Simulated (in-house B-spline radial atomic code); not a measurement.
**Ca⁺: excited configurations**

Wanted: excitation energies of Ca⁺ as differences of total energies (ΔSCF).

Method: Dirac-Hartree-Fock, average of configuration, Fermi nucleus, basis-set limit. Code: in-house B-spline radial atomic code version 1.

### 1 The system

```
element       : calcium (Z = 20)
charge        : +1
electrons     : 19
configuration : [Ar] 4s1
Hamiltonian   : Dirac-Coulomb
nucleus       : Fermi, rms radius 3.478 fm
```

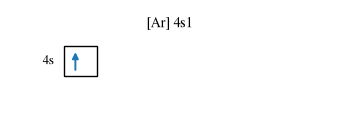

The shells outside the core, filled by Hund's rule for the drawing.

The boxes draw the filling by Hund's rule, which heavy ions in jj coupling don't follow; these runs average over all states of the configuration.

The run's settings:

```ini
Z = 20
electrons = 19.0
configuration = [Ar] 4s1
hamiltonian = dirac
method = hf
spin_polarised = False
nucleus = fermi
rms_radius = 3.4776
mass_number = 40
atomic_mass = 39.96259085
speed_of_light = 137.035999084
```

This reference run was done before. Its total energy is -679.521213 hartree, and its levels are (the highest eight at most):

```
orbital  occupation  energy (eV)  <r> (bohr)
  1s1/2           2     -4092.87     0.07677
  2s1/2           2      -468.37      0.3610
  2p1/2           2      -380.35      0.3244
  2p3/2           4      -376.56      0.3268
  3s1/2           2      -68.103       1.154
  3p1/2           2      -43.295       1.265
  3p3/2           4      -42.875       1.272
  4s1/2           1      -11.373       3.714
```

### 2 Run with [Ne] 3s1 3p6 4f1 5p1

Changes to the settings of step 1:

```diff
@@ -2,3 +2,3 @@
 electrons = 19.0
-configuration = [Ar] 4s1
+configuration = [Ne] 3s1 3p6 4f1 5p1
 hamiltonian = dirac
```

From the run's result record (rounded, not every field):

```text
{
  "status": "converged",
  "iterations": 9,
  "energy [hartree]": {"total": -676.821643413, "kinetic": 682.745152421, "nuclear": -1593.77987119, "coulomb": 268.118624252, "exact_exchange": -33.905548891},
  "breit [hartree]": {"gaunt": 0.207388, "retardation": -0.01680844, "frequency_dependence": -0.0002851611},
  "qed [hartree]": {"self_energy": 0.1350826, "uehling": -0.009921128, "wichmann_kroll": 3.649871e-05},
  "recoil [hartree]": 0.007488904,
  "total_with_corrections [hartree]": -676.498662183,
  "orbitals [hartree, bohr; first row names the columns]": [
    ["name", "occ", "eps", "<r>"],
    ["1s1/2", 2.0, -151.20236, 0.076771],
    ["2s1/2", 2.0, -17.954751, 0.3614],
    ["2p1/2", 2.0, -14.746237, 0.32391],
    ["2p3/2", 4.0, -14.606847, 0.32632],
    ["3s1/2", 1.0, -3.1747859, 1.12],
    ["3p1/2", 2.0, -2.1529815, 1.2103],
    ["3p3/2", 4.0, -2.1362594, 1.2167],
    ["4f5/2", 0.42857, -0.16048081, 6.6609],
    ["4f7/2", 0.57143, -0.16047685, 6.6609],
    ["5p1/2", 0.33333, -0.18856694, 7.8028],
    ["5p3/2", 0.66667, -0.18804873, 7.8239]
  ],
  "sum_r [bohr^k]": {"-1": 79.68905, "1": 25.71451, "2": 131.4629},
  "energy_minus_base [hartree]": 2.69957006,
  "energy_minus_base_with_corrections [hartree]": 2.69841729
}
```

Wall time 1.4 s (1 thread, shared host).

energy_minus_base is the energy less that of the reference run.

### 3 Run with [He] 2s2 2p5 3s2 3p5 4s1 5f1 6d1

Changes to the settings of step 2:

```diff
@@ -2,3 +2,3 @@
 electrons = 19.0
-configuration = [Ne] 3s1 3p6 4f1 5p1
+configuration = [He] 2s2 2p5 3s2 3p5 4s1 5f1 6d1
 hamiltonian = dirac
```

Result record:

```text
{
  "status": "converged",
  "iterations": 13,
  "energy [hartree]": {"total": -664.150374657, "kinetic": 670.09719932, "nuclear": -1548.52869035, "coulomb": 245.095230259, "exact_exchange": -30.8141138906},
  "breit [hartree]": {"gaunt": 0.1978546, "retardation": -0.01548048, "frequency_dependence": -0.0002471459},
  "qed [hartree]": {"self_energy": 0.1365865, "uehling": -0.01003164, "wichmann_kroll": 3.690374e-05},
  "recoil [hartree]": 0.00749281,
  "total_with_corrections [hartree]": -663.834163173,
  "orbitals [hartree, bohr; first row names the columns]": [
    ["name", "occ", "eps", "<r>"],
    ["1s1/2", 2.0, -153.5318, 0.076686],
    ["2s1/2", 2.0, -19.374158, 0.35502],
    ["2p1/2", 1.6667, -15.896217, 0.31112],
    ["2p3/2", 3.3333, -15.753371, 0.31343],
    ["3s1/2", 2.0, -3.6729615, 1.0639],
    ["3p1/2", 1.6667, -3.3270532, 1.1224],
    ["3p3/2", 3.3333, -3.3059331, 1.1278],
    ["4s1/2", 1.0, -0.93156303, 2.7586],
    ["5f5/2", 0.42857, -0.11949271, 10.774],
    ["5f7/2", 0.57143, -0.11949295, 10.774],
    ["6d3/2", 0.4, -0.090578294, 15.415],
    ["6d5/2", 0.6, -0.09054528, 15.421]
  ],
  "sum_r [bohr^k]": {"-1": 77.42649, "1": 39.13641, "2": 418.7674},
  "energy_minus_base [hartree]": 15.3708388,
  "energy_minus_base_with_corrections [hartree]": 15.3629163
}
```

Run time: 5.6 s. Hardware: 1 thread, shared host.

### 4 [Ne] 3s2 3p5 5p1 6p1

Changes to the settings of step 3:

```diff
@@ -2,3 +2,3 @@
 electrons = 19.0
-configuration = [He] 2s2 2p5 3s2 3p5 4s1 5f1 6d1
+configuration = [Ne] 3s2 3p5 5p1 6p1
 hamiltonian = dirac
```

Result record:

```text
{
  "status": "converged",
  "iterations": 14,
  "energy [hartree]": {"total": -677.693466422, "kinetic": 683.653830574, "nuclear": -1594.93261495, "coulomb": 267.786061798, "exact_exchange": -34.2007438418},
  "breit [hartree]": {"gaunt": 0.2072773, "retardation": -0.01669299, "frequency_dependence": -0.000279234},
  "qed [hartree]": {"self_energy": 0.1358137, "uehling": -0.009971945, "wichmann_kroll": 3.668517e-05},
  "recoil [hartree]": 0.007518067,
  "total_with_corrections [hartree]": -677.369764841,
  "orbitals [hartree, bohr; first row names the columns]": [
    ["name", "occ", "eps", "<r>"],
    ["1s1/2", 2.0, -151.2158, 0.076764],
    ["2s1/2", 2.0, -17.984946, 0.36067],
    ["2p1/2", 2.0, -14.751115, 0.32453],
    ["2p3/2", 4.0, -14.61179, 0.32696],
    ["3s1/2", 2.0, -3.1194977, 1.1272],
    ["3p1/2", 1.6667, -2.2448746, 1.2087],
    ["3p3/2", 3.3333, -2.2285905, 1.2148],
    ["5p1/2", 0.33333, -0.22496065, 6.6194],
    ["5p3/2", 0.66667, -0.22433976, 6.635],
    ["6p1/2", 0.33333, -0.12379718, 13.738],
    ["6p3/2", 0.66667, -0.1235624, 13.765]
  ],
  "sum_r [bohr^k]": {"-1": 79.74669, "1": 31.53553, "2": 263.5876},
  "energy_minus_base [hartree]": 1.82774705,
  "energy_minus_base_with_corrections [hartree]": 1.82731463
}
```

It took 1.4 s on 1 thread, shared host.

### 5 [Ne] 3s2 3p5 5d1 6g1

Changes to the settings of step 4:

```diff
@@ -2,3 +2,3 @@
 electrons = 19.0
-configuration = [Ne] 3s2 3p5 5p1 6p1
+configuration = [Ne] 3s2 3p5 5d1 6g1
 hamiltonian = dirac
```

Result record:

```text
{
  "status": "converged",
  "iterations": 9,
  "energy [hartree]": {"total": -677.555260922, "kinetic": 683.514855843, "nuclear": -1593.55466662, "coulomb": 266.679856984, "exact_exchange": -34.1953071324},
  "breit [hartree]": {"gaunt": 0.2072169, "retardation": -0.01668273, "frequency_dependence": -0.000279018},
  "qed [hartree]": {"self_energy": 0.1358146, "uehling": -0.009972061, "wichmann_kroll": 3.668559e-05},
  "recoil [hartree]": 0.007516601,
  "total_with_corrections [hartree]": -677.231610038,
  "orbitals [hartree, bohr; first row names the columns]": [
    ["name", "occ", "eps", "<r>"],
    ["1s1/2", 2.0, -151.28397, 0.076764],
    ["2s1/2", 2.0, -18.048852, 0.36066],
    ["2p1/2", 2.0, -14.815313, 0.32451],
    ["2p3/2", 4.0, -14.675965, 0.32695],
    ["3s1/2", 2.0, -3.1813325, 1.1273],
    ["3p1/2", 1.6667, -2.306605, 1.209],
    ["3p3/2", 3.3333, -2.2903174, 1.2151],
    ["5d3/2", 0.4, -0.16862063, 9.2518],
    ["5d5/2", 0.6, -0.16855246, 9.2551],
    ["6g7/2", 0.44444, -0.060594606, 19.73],
    ["6g9/2", 0.55556, -0.060594189, 19.73]
  ],
  "sum_r [bohr^k]": {"-1": 79.67779, "1": 40.13546, "2": 548.6476},
  "energy_minus_base [hartree]": 1.96595255,
  "energy_minus_base_with_corrections [hartree]": 1.96546943
}
```

It took 3.7 s on 1 thread, shared host.

### 6 The excitation energies

| net move | configuration | energy above the reference (eV) | with Breit, QED, recoil (eV) | largest <r> (bohr) |
| --- | --- | --- | --- | --- |
| 3p, 4s → 5p, 6p | [Ne] 3s2 3p5 5p1 6p1 | 49.736 | 49.724 | 13.8 |
| 3p, 4s → 5d, 6g | [Ne] 3s2 3p5 5d1 6g1 | 53.496 | 53.483 | 19.7 |
| 3s, 4s → 4f, 5p | [Ne] 3s1 3p6 4f1 5p1 | 73.459 | 73.428 | 7.82 |
| 2p, 3p → 5f, 6d | [He] 2s2 2p5 3s2 3p5 4s1 5f1 6d1 | 418.26 | 418.05 | 15.4 |

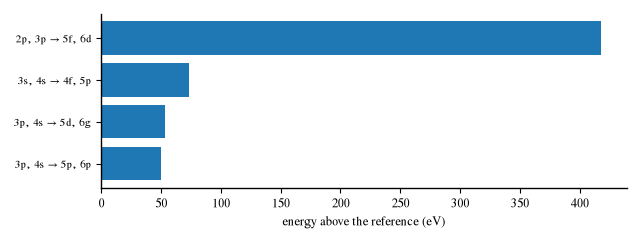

The configurations in order of energy, labelled by the net move of electrons.

What this shows: The energies run from 49.736 eV (3p, 4s → 5p, 6p) to 418.26 eV (2p, 3p → 5f, 6d). 4 of them lie more than 2 % above the ionisation threshold that Koopmans' theorem gives (11.373 eV), where such states can decay by emitting an electron. Two partly filled shells share a symmetry and can mix in the average, which may lower the energy, for: 3p, 4s → 5p, 6p; 2p, 3p → 5f, 6d. These are averages over configurations, without correlation, not spectroscopic levels.
